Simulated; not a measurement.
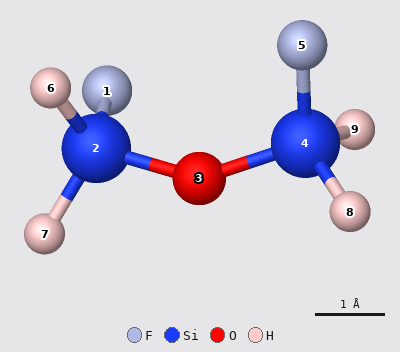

Starting structure of Si₂H₄OF₂. The picture is a ball-and-stick view, seen at a tilt.

The start comes from PBE-D4/def2-SVP.

Theory: RKS PBE0-D4/def2-TZVP.

Input
```yaml
crystal:
  periodic: [false, false, false]
  atoms:
    - {symbol: F, position_ang: [1.915925, 0.501563, 1.309036]}
    - {symbol: Si, position_ang: [1.478792, 0.541194, -0.264839]}
    - {symbol: O, position_ang: [0.080335, -0.337479, -0.460237]}
    - {symbol: Si, position_ang: [-1.440534, -0.637281, 0.142326]}
    - {symbol: F, position_ang: [-2.174146, 0.785902, 0.467752]}
    - {symbol: H, position_ang: [1.248507, 1.971766, -0.638934]}
    - {symbol: H, position_ang: [2.547240, -0.124539, -1.070469]}
    - {symbol: H, position_ang: [-2.218547, -1.339029, -0.923438]}
    - {symbol: H, position_ang: [-1.349171, -1.408398, 1.421702]}
basis:
  gaussian: {orbitals: def2-TZVP}
hamiltonian: {xc: pbe0, dispersion: d4}
relax: {f_tol: 0.005, max_steps: 150}
```

Q: What does the optimiser find from here?

A: The energy falls by 0.122 eV in 7 geometry steps. Largest force component: 1.3 eV/Å at the start, 0.0034 eV/Å at the end. The atom that moves furthest after the best rigid fit is O3 (0.13 Å). By element the largest moves are O 0.13 Å, H 0.09 Å, F 0.08 Å, Si 0.02 Å. Among the contacts that change: O3–Si4 1.663 → 1.622 Å, F1–Si2 1.634 → 1.593 Å, Si2–H6 1.497 → 1.477 Å, Si2–H7 1.495 → 1.476 Å. Among the angles between lasting bonds that change: Si2–O3–Si4 145.2° → 153.0°.

The structure at the end:

```xyz
9

F     1.9739    0.5190    1.2577
Si    1.4694    0.5398   -0.2530
O     0.0646   -0.2635   -0.3576
Si   -1.4338   -0.6251    0.1462
F    -2.2217    0.7237    0.4579
H     1.2780    1.9520   -0.6413
H     2.4721   -0.1645   -1.0756
H    -2.1392   -1.3196   -0.9485
H    -1.3749   -1.4081    1.3972
```

The end point in the same view:

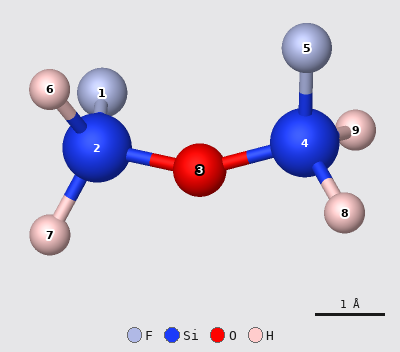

Run time: the PBE0-D4/def2-TZVP relaxation behind this (9 atoms in its input) took 38 s of wall time on 4 threads (processor not recorded). The program was a development build.
